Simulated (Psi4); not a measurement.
# One shape, several levels: singlet C2H2ClSi−

Wanted: a comparison of 3 runs (HF/STO-3G, HF/3-21G, B3LYP/6-31G*) of singlet C2H2ClSi−. 

Program for the calculation: Psi4 1.11.

2 further runs of the same task are left out: 2 set aside as unsound or not needed.

## Step 1: The structure to begin with

C2H2ClSi− has 6 atoms, charge -1, and is taken as a singlet. As SMILES of the parent species, `C#C[SiH]Cl`. The coordinates come from a PBE0-D4/def2-TZVP relaxation. That shape belongs to the parent species and isn't relaxed for this state.

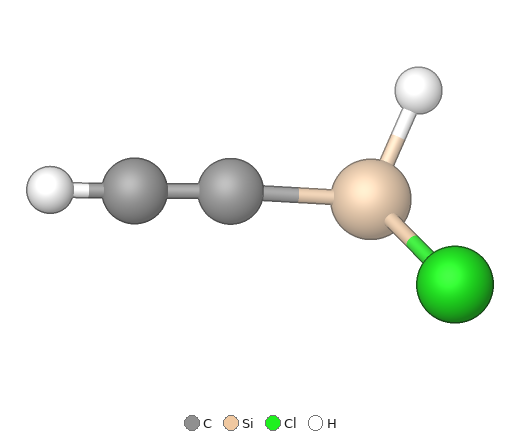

Viewed from a chosen angle; carbon grey, silicon light orange, chlorine green, hydrogen white.

## Step 2: A single-point energy at HF/STO-3G (run 1)

Input file input.in:

```
memory 1600 mb

molecule mol {
  -1 1
  C      0.714800     0.643200    -1.492400
  C      0.338800     0.173700    -0.443400
  Si    -0.056100    -0.632400     1.120600
  Cl    -1.813800    -1.676600     0.970900
  H      1.032800     1.066900    -2.417800
  H     -0.174500     0.361200     2.215700
  symmetry c1
  no_reorient
  no_com
}

set reference rhf
set puream true
set e_convergence 1e-09
set d_convergence 1e-08
set scf_type pk

energy("scf/STO-3G")
```

Command:

```
$ psi4 -i input.in -o input.out -n 1
```

input.out:

```text
[...]
  Running in c1 symmetry.
[...]
  Nuclear repulsion =  164.545353785320231
[...]
  Multiplicity = 1
[...]
  Nalpha       = 23
  Nbeta        = 23
[...]
    Number of basis functions: 30
[...]
   @RHF iter   1:  -815.93513131200893   -2.19990e+00   3.90059e-03 ADIIS/DIIS
[...]
   @RHF iter  12:  -815.95412047932643   -1.02318e-12   3.02971e-09 DIIS
[...]
    Orbital Energies [Eh]
    ---------------------
    Doubly Occupied:
       1A   -103.345368     2A    -67.610156     3A    -10.727618
       4A    -10.717611     5A    -10.048663     6A     -7.491976
       7A     -7.487702     8A     -7.487480     9A     -5.617639
      10A     -3.639225    11A     -3.637638    12A     -3.636326
      13A     -0.756139    14A     -0.721282    15A     -0.480825
      16A     -0.390201    17A     -0.233953    18A     -0.201791
      19A     -0.166191    20A     -0.141042    21A     -0.129740
      22A     -0.115802    23A      0.106940
[...]
  @RHF Final Energy:  -815.95412047932643
   => Energetics <=
    Nuclear Repulsion Energy =            164.5453537853202306
    One-Electron Energy =               -1471.6440918408336529
    Two-Electron Energy =                 491.1446175761869313
    Total Energy =                       -815.9541204793265479
[...]
 Multipole Moments:
 ------------------------------------------------------------------------------------
     Multipole            Electronic (a.u.)      Nuclear  (a.u.)        Total (a.u.)
 ------------------------------------------------------------------------------------
 L = 1.  Multiply by 2.5417464519 to convert [e a0] to [Debye]
 Dipole X            :         47.0455236          -46.1850955            0.8604281
 Dipole Y            :         60.3524689          -58.6312097            1.7212592
 Dipole Z            :        -39.7444654           38.5065713           -1.2378941
 Magnitude           :                                                    2.2881109
[...]
```

Wall time 1.1 s (1 thread of AMD EPYC 9R45 (Zen 5), shared host); peak memory 0.18 GiB.

## Step 3: Energy and gradient at HF/3-21G (run 2)

Input file job.inp:

```
memory 1600 mb

molecule m {
  -1 1
  C      0.714800     0.643200    -1.492400
  C      0.338800     0.173700    -0.443400
  Si    -0.056100    -0.632400     1.120600
  Cl    -1.813800    -1.676600     0.970900
  H      1.032800     1.066900    -2.417800
  H     -0.174500     0.361200     2.215700
  units angstrom
  symmetry c1
  no_reorient
  no_com
}

set {
  basis         3-21G
  puream        true
  e_convergence 1e-09
  d_convergence 1e-08
  scf_type      pk
}

energy_value = gradient('hf')
```

Command:

```
$ psi4 -n 1 job.inp job.out
```

job.out:

```text
[...]
  Running in c1 symmetry.
[...]
  Nuclear repulsion =  164.545353785320231
[...]
  Multiplicity = 1
[...]
  Nalpha       = 23
  Nbeta        = 23
[...]
    Number of basis functions: 48
[...]
   @RHF iter   1:  -821.06509429831806   -7.69176e-01   6.08846e-03 DIIS/ADIIS
[...]
   @RHF iter  14:  -821.13239173111526   -7.95808e-13   4.28791e-09 DIIS
[...]
    Orbital Energies [Eh]
    ---------------------
    Doubly Occupied:
       1A   -103.889752     2A    -68.092288     3A    -11.000889
       4A    -10.998866     5A    -10.286357     6A     -7.750077
       7A     -7.746265     8A     -7.745950     9A     -5.899044
      10A     -3.995491    11A     -3.993249    12A     -3.990404
      13A     -0.903888    14A     -0.852185    15A     -0.583251
      16A     -0.512747    17A     -0.362708    18A     -0.323834
      19A     -0.289383    20A     -0.260862    21A     -0.243151
      22A     -0.229591    23A     -0.040794
[...]
  @RHF Final Energy:  -821.13239173111526
   => Energetics <=
    Nuclear Repulsion Energy =            164.5453537853202306
    One-Electron Energy =               -1471.3734402590009722
    Two-Electron Energy =                 485.6956947425654789
    Total Energy =                       -821.1323917311152627
[...]
 Multipole Moments:
 ------------------------------------------------------------------------------------
     Multipole            Electronic (a.u.)      Nuclear  (a.u.)        Total (a.u.)
 ------------------------------------------------------------------------------------
 L = 1.  Multiply by 2.5417464519 to convert [e a0] to [Debye]
 Dipole X            :         46.8534745          -46.1850955            0.6683790
 Dipole Y            :         60.6539972          -58.6312097            2.0227875
 Dipole Z            :        -40.2058895           38.5065713           -1.6993182
 Magnitude           :                                                    2.7250838
[...]
  -Total Gradient:
     Atom            X                  Y                   Z
    ------   -----------------  -----------------  -----------------
       1        0.000614961806    -0.001294569591     0.001097235805
       2        0.003952208208    -0.036268804489     0.045154993688
       3       -0.105396231338     0.019877614827    -0.046281270313
       4        0.080697910279     0.029864317960     0.008536222756
       5        0.002459469340     0.006472776100    -0.011513008281
       6        0.017671681704    -0.018651334818     0.003005826348
[...]
```

It took 1.4 s on 1 thread of AMD EPYC 9R45 (Zen 5), shared host; peak memory 0.19 GiB.

## Step 4: The energy at B3LYP/6-31G(d) (spherical functions) (run 3)

Input file job.dat:

```
memory 1600 mb

molecule molecule1 {
  -1 1
  C      0.714800     0.643200    -1.492400
  C      0.338800     0.173700    -0.443400
  Si    -0.056100    -0.632400     1.120600
  Cl    -1.813800    -1.676600     0.970900
  H      1.032800     1.066900    -2.417800
  H     -0.174500     0.361200     2.215700
  symmetry c1
  no_reorient
  no_com
}

set globals {
  basis 6-31G*
  puream true
  e_convergence 1e-09
  d_convergence 1e-08
  scf_type pk
  dft_radial_points 99
  dft_spherical_points 590
}

energy_value, wavefunction = energy('b3lyp', return_wfn=True)
oeprop(wavefunction, 'QUADRUPOLE', 'MAYER_INDICES', 'DIPOLE', title='B3LYP')
```

Command:

```
$ psi4 job.dat job.out -n 1
```

job.out:

```text
[...]
  Running in c1 symmetry.
[...]
  Nuclear repulsion =  164.545353785320231
[...]
  Multiplicity = 1
[...]
  Nalpha       = 23
  Nbeta        = 23
[...]
    Number of basis functions: 68
[...]
   @RKS iter   1:  -826.76634804715900   -2.26576e-01   9.82446e-03 DIIS/ADIIS
[...]
   @RKS iter  12:  -827.07003088979684   -3.86535e-12   4.15458e-09 DIIS
[...]
    Orbital Energies [Eh]
    ---------------------
    Doubly Occupied:
       1A   -101.317756     2A    -65.902568     3A     -9.990702
       4A     -9.985018     5A     -9.252852     6A     -7.012843
       7A     -7.007876     8A     -7.007014     9A     -5.063065
      10A     -3.423694    11A     -3.420424    12A     -3.417099
      13A     -0.630068    14A     -0.555550    15A     -0.380067
      16A     -0.318574    17A     -0.211565    18A     -0.186711
      19A     -0.148426    20A     -0.128565    21A     -0.104037
      22A     -0.100245    23A      0.043954
[...]
  @RKS Final Energy:  -827.07003088979684
   => Energetics <=
    Nuclear Repulsion Energy =            164.5453537853202306
    One-Electron Energy =               -1477.1090964100189922
    Two-Electron Energy =                 534.7010864456923400
    DFT Exchange-Correlation Energy =     -49.2073747107903685
    Empirical Dispersion Energy =           0.0000000000000000
    VV10 Nonlocal Energy =                  0.0000000000000000
    Total Energy =                       -827.0700308897968398
[...]
 Multipole Moments:
 ------------------------------------------------------------------------------------
     Multipole            Electronic (a.u.)      Nuclear  (a.u.)        Total (a.u.)
 ------------------------------------------------------------------------------------
 L = 1.  Multiply by 2.5417464519 to convert [e a0] to [Debye]
 Dipole X            :         46.5499984          -46.1850955            0.3649029
 Dipole Y            :         60.2940448          -58.6312097            1.6628352
 Dipole Z            :        -40.0002187           38.5065713           -1.4936474
 Magnitude           :                                                    2.2647643
 L = 2.  Multiply by 1.3450342976 to convert [e a0^2] to [Debye ang]
 Quadrupole XX       :       -253.4322762          217.2040595          -36.2282167
 Quadrupole XY       :       -202.5023292          201.2098471           -1.2924820
[...]
```

It took 7.2 s on 1 thread of AMD EPYC 9R45 (Zen 5), shared host; peak memory 0.78 GiB.

## Step 5: The series

```
run                               level      task         integration grid  energy (Eh)  HOMO energy (eV)  LUMO energy (eV)  HOMO–LUMO gap (eV)  wall time
  1                           HF/STO-3G    energy                        –  -815.954120              2.91             15.47               12.56      1.1 s
  2                            HF/3-21G  gradient                        –  -821.132392             -1.11              8.57                9.68      1.4 s
  3  B3LYP/6-31G* (spherical functions)    energy  99 radial × 590 angular  -827.070031              1.20              4.90                3.71      7.2 s
```

## Step 6: Outcome

```
                                                    quantity          value
                                         run 3: total energy  -827.07003 Eh
                                          run 3: HOMO energy        1.20 eV
                                          run 3: LUMO energy        4.90 eV
run 3: HOMO–LUMO gap (to an unbound level, set by the basis)        3.71 eV
```

**Reading.** The HOMO–LUMO gap runs from 3.71 eV (B3LYP/6-31G*) to 12.56 eV (HF/STO-3G). The two ends differ in method and basis. The empty levels of an anion lie above zero and hang on the basis. In runs 1, 3 the HOMO lies above zero, so the outermost electron may be held by the basis alone. In run 1 the basis is minimal, so the values are rough. All runs together took 9.8 s, the longest 7.2 s.
